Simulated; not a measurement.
**Cl2FH3NOTi (doublet): density, localisation and related maps**

```xyz
9

Ti    0.0583   -0.6380    1.1189
F    -0.2961   -2.1953    1.8336
Cl    2.0697   -0.5444    0.1692
Cl   -1.7844    0.7101    0.4405
N    -0.7484   -1.2556   -0.7502
H    -1.6157   -1.8085   -0.8401
H    -0.5733   -0.7640   -1.6399
O     0.2320    0.4301    2.5309
H    -0.1484    1.2900    2.7846
```

Level of theory: UKS PBE/def2-SVP.

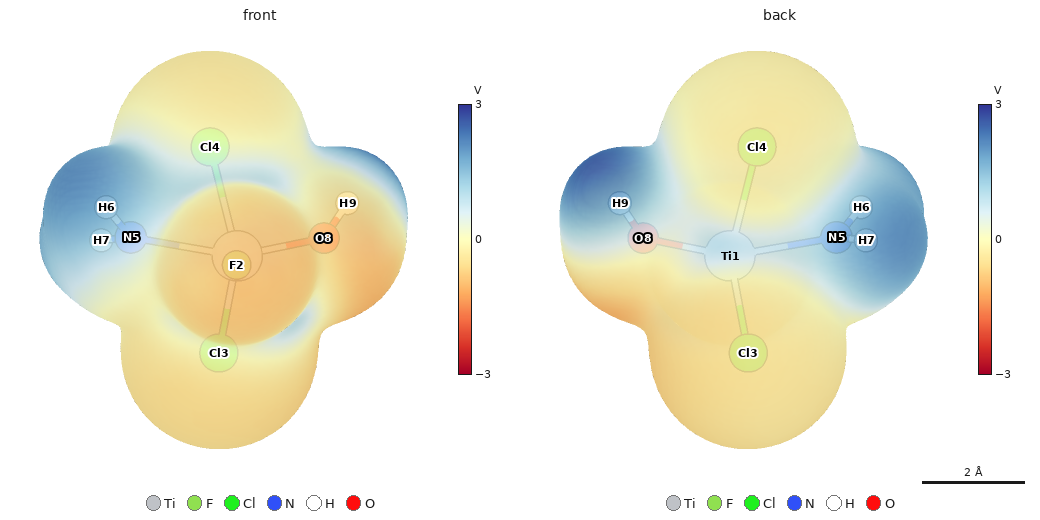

Figure 1. The molecular electrostatic potential painted on the density surface at 0.002 e/bohr³, seen from the front and from behind; red is negative and blue positive.

Where is the surface potential most negative and most positive?

The most negative region (about −1.0 V, or −23 kcal/mol for a unit charge) lies over O8, the most positive (about +2.5 V, or +58 kcal/mol for a unit charge) over H9. O8 is a likely acceptor of a hydrogen bond.

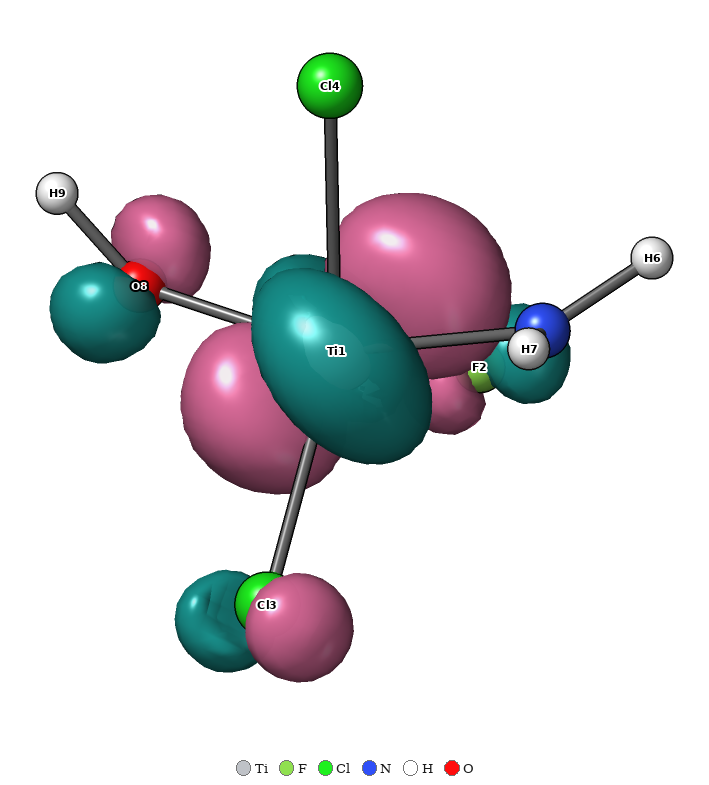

Figure 2. The LUMO (α) at ±0.15 Å⁻³ᐟ² (teal and pink are the two phases), seen at an oblique angle.

Where does this orbital lie, and at what energy?

By Hirshfeld shares it lies mainly on Ti1 (about 75 %), Cl3 (about 10 %) and O8 (about 5 %). Its energy is −3.40 eV.

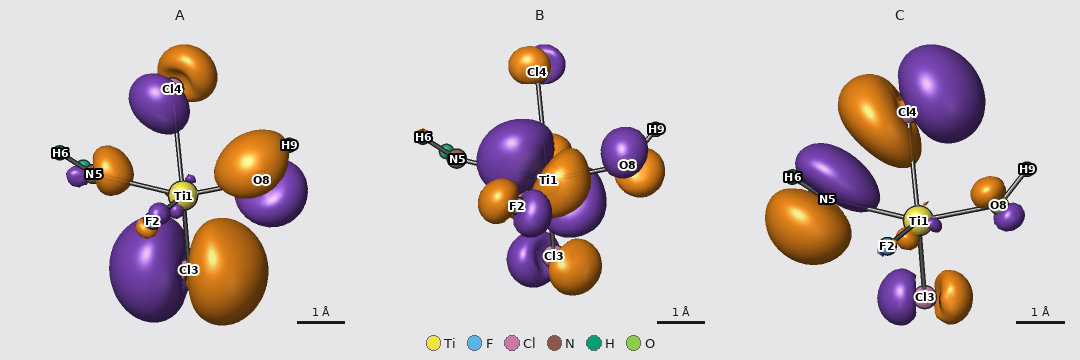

Figure 3. Three frontier orbitals at ±0.1 Å⁻³ᐟ² (orange and purple are the two phases), in no order.

Which picture is the HOMO−1, the HOMO and the LUMO? All are α orbitals.

A is the HOMO−1 (α) (−7.22 eV). It lies mainly on Cl3 (about 65 %), O8 (about 20 %) and Cl4 (about 5 %). C is the HOMO (α) (−6.52 eV). Its weight (Hirshfeld) is mainly on Cl4 (about 50 %) and N5 (about 40 %); largely a combination of lone pairs on Cl4 and N5. B is the LUMO (α) (−3.40 eV). It lies mainly on Ti1 (about 75 %), Cl3 (about 10 %) and O8 (about 5 %).

What is the gap between the highest occupied and lowest empty α orbitals?

3.12 eV between the orbital energies.

The PBE/def2-SVP relaxation behind this (9 atoms in its input) took 36 s (wall time) on 4 threads of Intel Xeon 6975P-C (Granite Rapids), with a peak memory of 0.39 GiB. Command: `dft run input.yaml --threads 4 --pin off --max-ram 5120MiB --backend cpu --events-out ev --progress --plain --runs-dir out`. The host was shared, so the time is rough. The program was a development build.
